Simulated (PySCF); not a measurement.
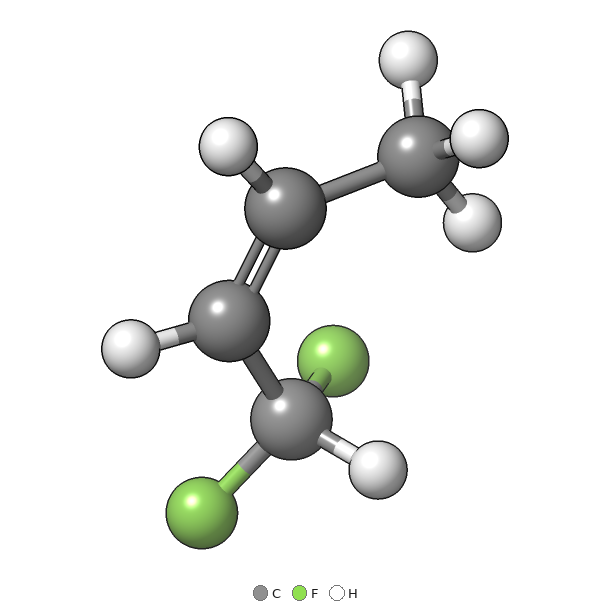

Ball-and-stick drawing of a structure. Double and triple bonds are drawn as two and three sticks.

The computed structure is the end point of a PBE0-D3(BJ)/def2-SVP optimisation. No frequency run is at hand to confirm it as a minimum.

Identify the structure.

The molecule is C4H6F2. SMILES: `C/C=C\C(F)F`. It has no ring. Among its groups: alkene, C–F bond. This geometry has C1 symmetry. Coordination: 2 C tetrahedral; 2 C trigonal planar.

More results for the same structure follow; atom numbers are the same in all pictures, views and colours differ.

### Geometry

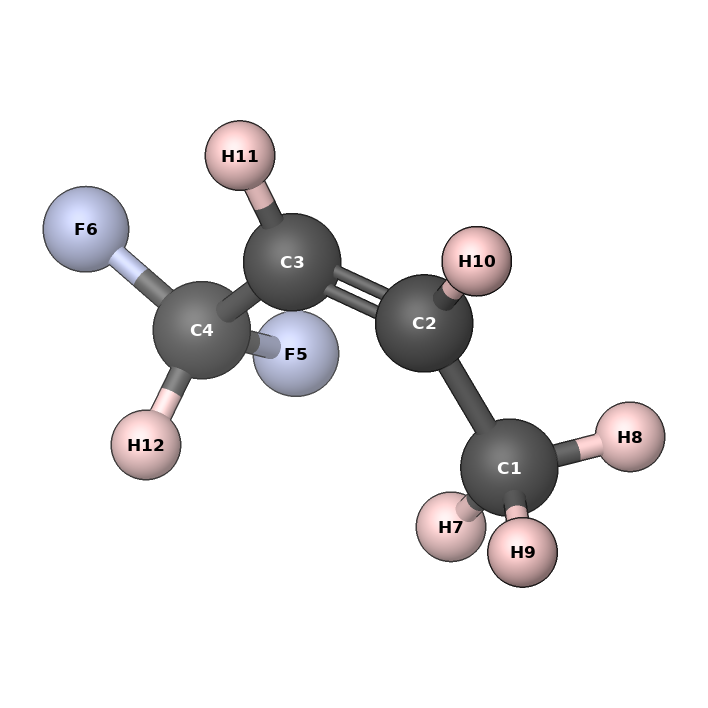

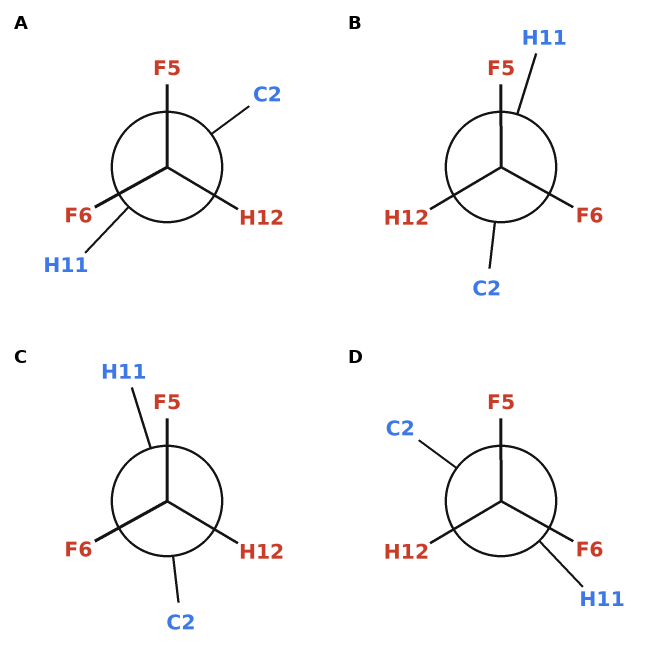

Depth is shown by fading: the farther an atom, the more it takes the colour of the background. Bonds that would overlap in a projection are set slightly apart. No frequency run is at hand to confirm it as a minimum.

Question: Which Newman projection shows the view along C4–C3, with C4 in front?

Answer: D. The torsion angle F5–C4–C3–C2 is −54°, synclinal (gauche).

### Electronic properties

No frequency run is at hand to confirm it as a minimum. Method: PBE0/def2-TZVPD, gas phase (PySCF 2.14.0). Excitations: vertical, linear response.

Question: What is the lowest vertical singlet excitation?

Answer: 6.82 eV.

Question: Give the HOMO–LUMO gap at this level.

Answer: 7.36 eV.

Question: Give the brightest of the 10 lowest singlets at this level.

Answer: 7.08 eV.

Question: What is the dipole moment?

Answer: 2.53 D.

### NMR shielding

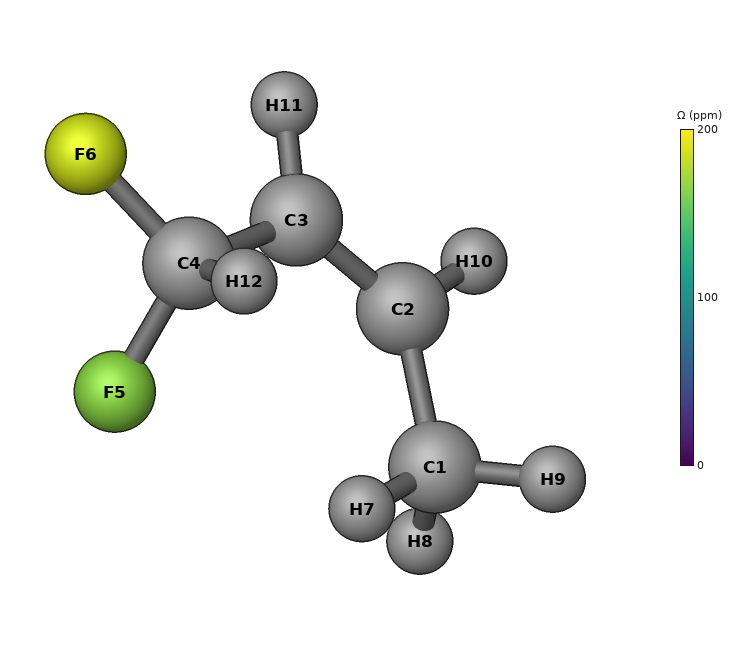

The F atoms are coloured by the span of their shielding tensor. No frequency run is at hand to confirm it as a minimum. Method: GIAO PBE0/6-311+G(2d,p) NMR shielding, non-relativistic, gas phase (PySCF 2.14.0). Principal shieldings σ11 ≤ σ22 ≤ σ33, span Ω = σ33 − σ11, skew κ = 3(σiso − σ22)/Ω.

Question: Which F atom has the most anisotropic shielding?

Answer: F6, with a span of 185 ppm.

Give the shielding tensors of the F atoms.

```csv
atom,σ11,σ22,σ33,σiso,Ω,κ
F5,194.2,326.7,359.4,293.5,165.2,−0.60
F6,203.5,337.9,388.3,309.9,184.7,−0.45
```

Shieldings and span in ppm.

### Polarisability

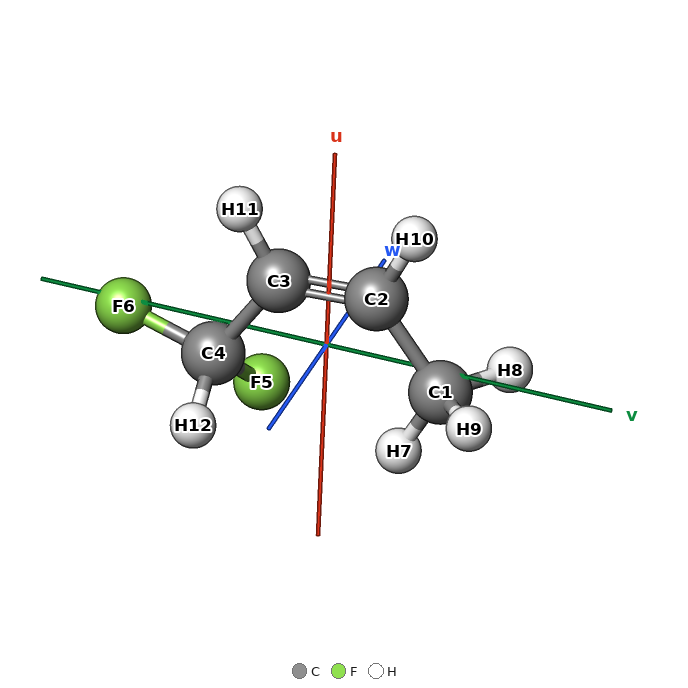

The lines u, v and w are the principal axes of the static dipole polarisability. No frequency run is at hand to confirm it as a minimum. Computed with PBE0/def2-TZVPD (PySCF 2.14.0).

Question: Along which axis is the molecule most polarisable, and along which least?

Answer: Most along v (nearly parallel to the C2–C3 bond), least along w.

Question: Give the three principal values.

Answer: u 50.1, v 68.1, w 42.4 bohr³; mean 53.5, anisotropy 22.8 bohr³.

Wall time of the runs with 12 atoms in the input: PBE0/6-311+G(2d,p) NMR shielding, 19 s; TDDFT PBE0/def2-TZVPD, 46 s; PBE0-D3(BJ)/def2-SVP geometry optimisation, 56 s. They ran on one thread of Arm Neoverse V1. Each time covers all that its run computed. The hosts were shared, so the times are rough.
